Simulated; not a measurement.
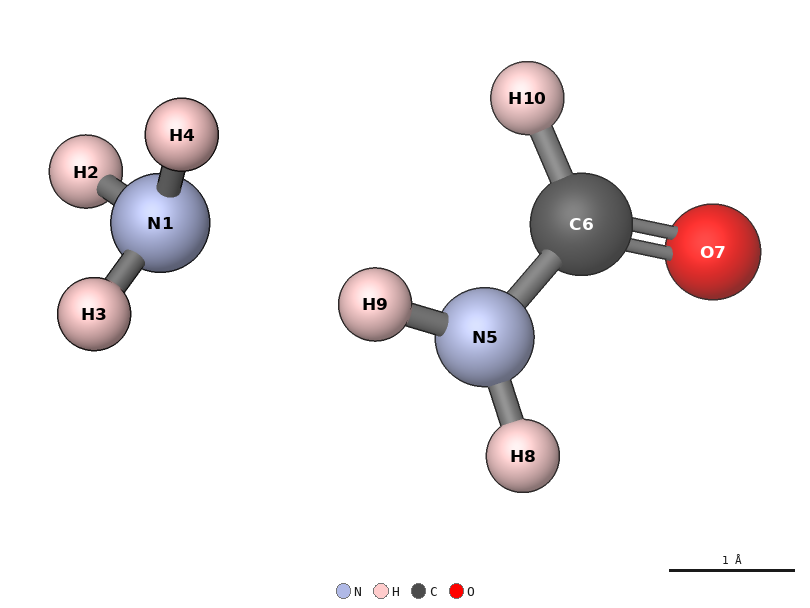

Atoms carry their numbers in the input. The geometry was computed by an optimisation with PBE0-D4/def2-TZVP.

Give these bond angles: C6–N5–H8, C6–N5–H9, N5–C6–O7, N5–C6–H10, O7–C6–H10.

| angle | degrees |
| --- | --- |
| C6–N5–H8 | 118.2 |
| C6–N5–H9 | 121.4 |
| N5–C6–O7 | 125.9 |
| N5–C6–H10 | 112.1 |
| O7–C6–H10 | 122.0 |

Timing: the PBE0-D4/def2-TZVP relaxation behind this (10 atoms in its input) took 7.5 s of wall time on 4 threads of Intel Xeon 6975P-C. The host was shared with other jobs. The program was a development build.
